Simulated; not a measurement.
**CH4O3W (W(CH)(OH)3): density, localisation and related maps**

Input

```
crystal:
  periodic: [false, false, false]
  atoms:
    - {symbol: W, position_ang: [-0.005919, -0.001585, -0.370851]}
    - {symbol: C, position_ang: [0.021856, 0.005803, 1.374258]}
    - {symbol: H, position_ang: [0.039259, 0.010453, 2.466862]}
    - {symbol: O, position_ang: [1.756397, 0.431239, -0.913764]}
    - {symbol: H, position_ang: [2.487734, 0.611173, -0.315291]}
    - {symbol: O, position_ang: [-1.276045, 1.312379, -0.869052]}
    - {symbol: H, position_ang: [-1.780446, 1.851194, -0.252075]}
    - {symbol: O, position_ang: [-0.522589, -1.754665, -0.868407]}
    - {symbol: H, position_ang: [-0.720236, -2.465989, -0.251680]}
basis:
  gaussian: {orbitals: def2-TZVP, initial_orbitals: start.molden}
hamiltonian: {xc: pbe0, dispersion: d4}
scf: {omitted_lower_state_checks: [starts]}
output: {forces: true, orbitals: {seedname: orbitals}}
```

Launched as:

```sh
dft run in.yaml --threads 4 --pin off --events-out ev --progress --plain --max-ram 3916MiB
```

Geometry: PBE0-D4/def2-SVP; core potentials replace the inner electrons of W; not at a stationary point (largest force 0.6 eV/Å).

All numbers below come from RKS PBE0-D4/def2-TZVP.

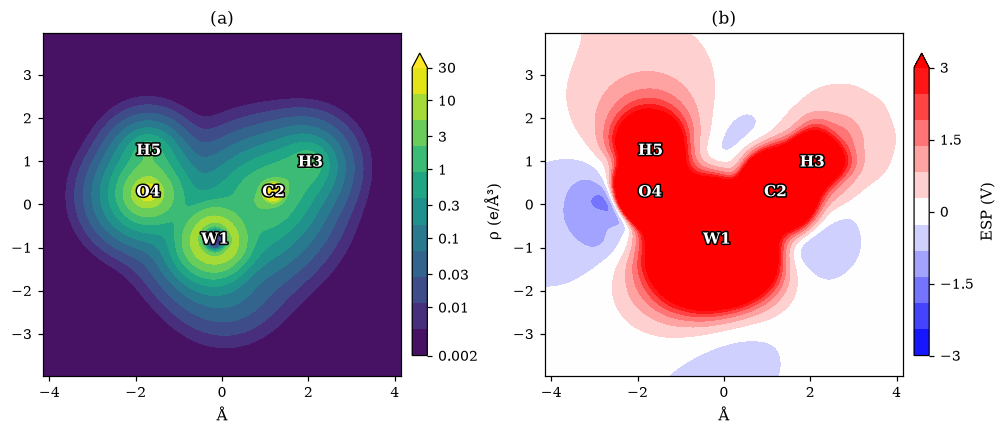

Figure 1. (a) electron density; (b) electrostatic potential on the plane of atoms W1, O4 and H5.

What does the map show?

The plane passes through W, C, H and O nuclei.
C–W (1.75 Å): the density is about 1.7 e/Å³ at the midpoint.
W–O (1.89 Å): ρ is about 1.1 e/Å³ halfway.
O–H (0.96 Å): the density is about 3.8 e/Å³ at the midpoint.
C–H (1.09 Å): ρ at the midpoint is about 2 e/Å³.
In this plane, outside the dense part of the molecule, the potential is most negative (−1.5 V) near O4.

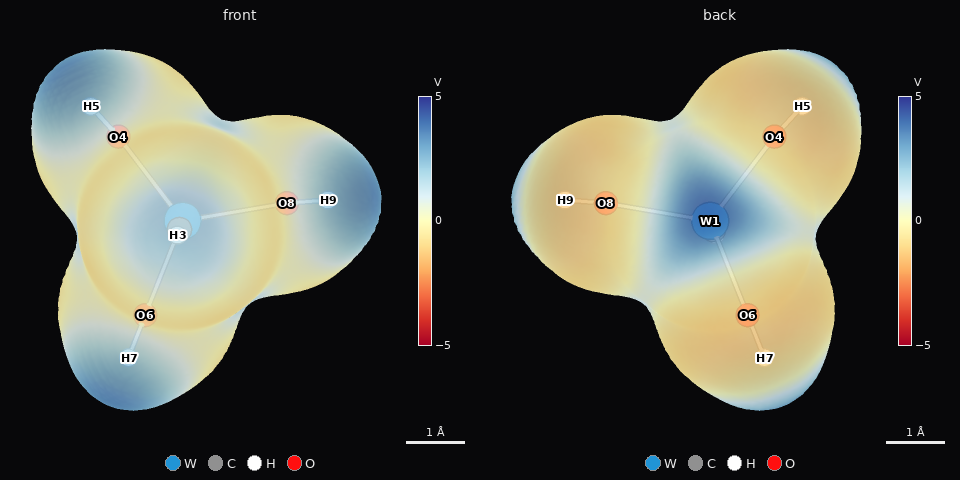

Figure 2. The molecular electrostatic potential painted on the density surface at 0.004 e/bohr³, seen from the front and from behind; the colour scale runs from red (negative) to blue (positive).

Where is the surface potential most negative and most positive?

The most negative region (about −1.4 V) lies over O4, O6 and O8, the most positive (about +4.0 V) over W1.

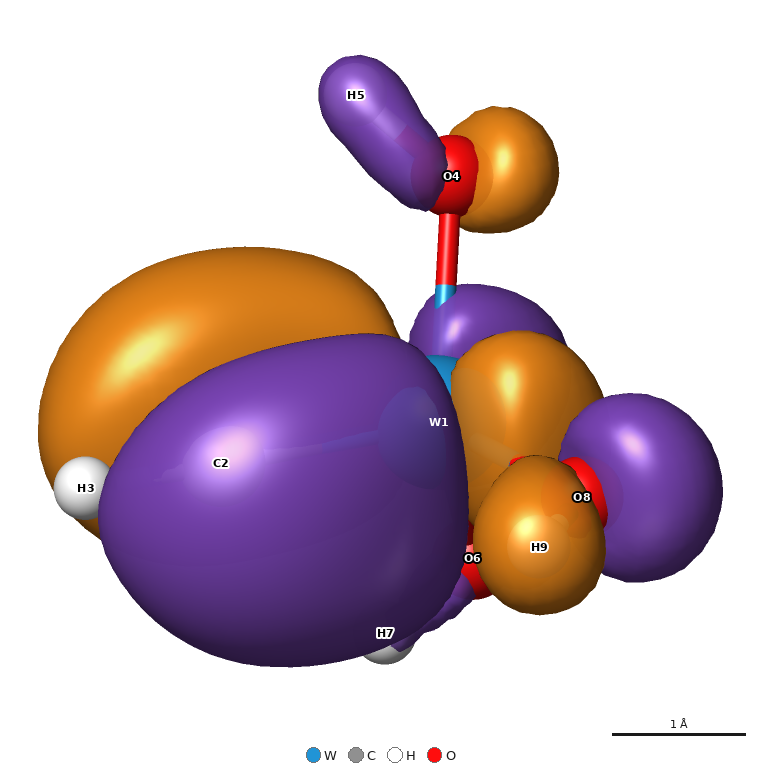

Figure 3. The HOMO at ±0.08 Å⁻³ᐟ² (orange and purple are the two phases), seen at an oblique angle.

Describe this orbital and give its energy.

By Hirshfeld shares it lies mainly on C2 (about 45 %) and W1 (about 40 %). It is one of a degenerate set, so its orientation is arbitrary. Its energy is −6.97 eV.

Time and hardware: the PBE0-D4/def2-TZVP single point behind this (9 atoms in its input) took 1.7 s of wall time on 4 threads of Intel Xeon 6975P-C. The host was shared with other jobs. The program was a development build.
